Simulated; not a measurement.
# The band structure of WSeS

WSeS, trigonal, space group P3m1 (No. 156), with a = 3.170 Å and c = 12.098 Å. The bands below were computed with PBEsol (a plane-wave cutoff of 420 eV and 12 × 12 × 2 k-points). Dots are the computed points. Zero is the top of the valence band.

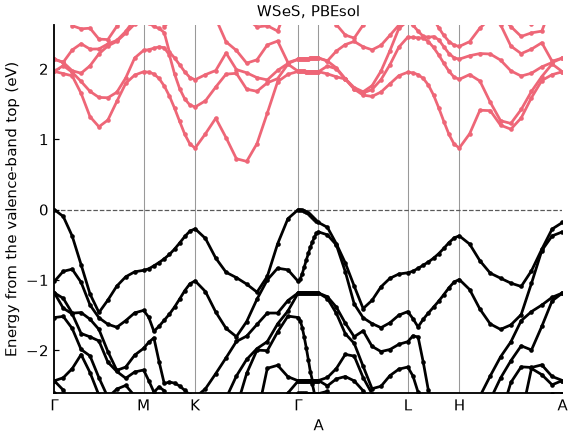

Along this path the valence-band top lies at Γ and the conduction-band bottom between K and Γ (about 50 % of the way from K). That makes an indirect gap of 0.69 eV. Vertical transitions start at 1.15 eV, at K. No spin–orbit coupling is included, which for W changes the bands noticeably.

| point | highest filled (eV) | lowest empty (eV) | difference (eV) |
| --- | --- | --- | --- |
| Γ | 0.00 | 1.96 | 1.96 |
| M | −0.86 | 1.96 | 2.82 |
| K | −0.27 | 0.88 | 1.15 |
| A | −0.18 | 1.96 | 2.14 |
| L | −0.90 | 1.95 | 2.85 |
| H | −0.37 | 0.88 | 1.25 |

The run (SCF and bands, PBEsol, WSeS, 6 atoms, k-mesh 12×12×2, cutoff 420 eV) took 9.6 s on 1 × NVIDIA H100 80GB HBM3 (shared by up to 6 runs) with 3 threads of AMD EPYC 7R13 (Zen 3), shared host.
